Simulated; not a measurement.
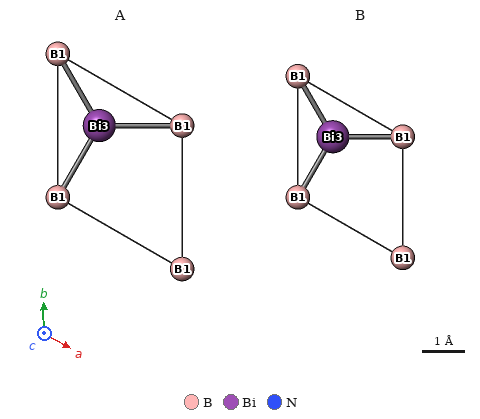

Two geometries of crystalline BiB2N (a generated structure, set up in P-6m2) (coarse preliminary run), drawn at one scale. One is the start of a relaxation, the other its converged end. A ball-and-stick model of the cell of the calculation, seen along the c axis.

The calculation used DFT PBEsol, scalar-relativistic, plane waves, PAW. Settings: plane-wave cutoff 420 eV; k-point mesh 9 × 9 × 4; occupations gaussian; smearing width 0.1 eV; no spin polarisation; cell and atoms relaxed; force threshold 0.05 eV/Å; at most 80 steps.

> Which one is relaxed?

Structure A is the relaxed one. The atoms keep their places relative to the cell (all moves are under 0.005 Å). The drawn cell changes as follows: a = b 2.903 → 3.438 Å (+18.5 %), c 7.721 → 7.373 Å (−4.5 %); the volume changes by +34.0 %. Some distances before and after: Bi–Bi 2.903 → 3.438 Å, B–N 1.676 → 1.985 Å, B–Bi 1.676 → 1.985 Å. The space group stays P-6m2 (No. 187). Over 8 accepted moves (10 points after the start) the energy falls by 1709 meV per atom. All forces vanish by symmetry, so only the cell relaxes. Pressure: 90.54 GPa at the start and 0.05 GPa at the end. The SCF was repeated twice at an unchanged geometry on a basis and grid sized afresh for the cell, which shifted the energy by 38.5 meV per atom at most. The run took of the order of 40 core-seconds on a shared host.
